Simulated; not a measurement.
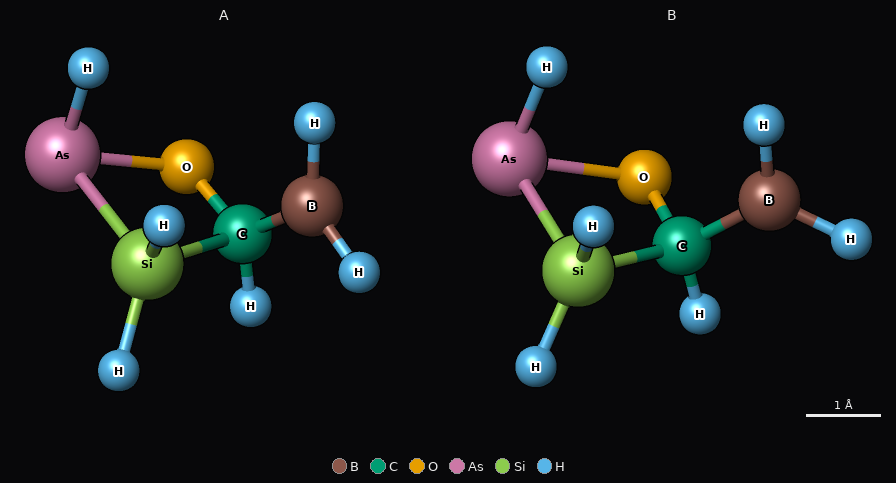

Two geometries of CH$_{6}$AsBOSi (coarse preliminary run), drawn at one scale. One is the start of a relaxation, the other its converged end. Style: ball-and-stick. Shown face on.

Computed with an electronic-structure code, RKS PBE-D4/def2-SVP. Set-up: force threshold 0.03 eV/Å; at most 200 steps.

Which one is relaxed?

Structure A is the relaxed one. The start comes from a force field. The energy falls by 21.2 kcal/mol in 11 geometry steps. Largest force component: 2.4 eV/Å at the start, 0.024 eV/Å at the end. The largest move after the best rigid fit is that of an H atom, 0.95 Å. Largest moves by element: H 0.95 Å, C 0.38 Å, O 0.27 Å, Si 0.25 Å, B 0.16 Å, As 0.10 Å. Some distances before and after: B–Si 2.806 → 2.409 Å, C–Si 1.869 → 2.044 Å, As–Si 2.276 → 2.421 Å, As–O 1.970 → 1.866 Å. Among the angles between lasting bonds that change: B–C–Si 111.0° → 83.9°, B–C–O 108.9° → 125.5°, H–Si–H 122.0° → 109.5°.

The run behind this (11 atoms in its input) needed 12 s on 4 threads of Intel Xeon Platinum 8581C. Command: `dft run in.yaml --threads 4 --pin off --events-out ev --progress --plain --max-ram 10444MiB`. The host was shared with other jobs. The program was a development build.
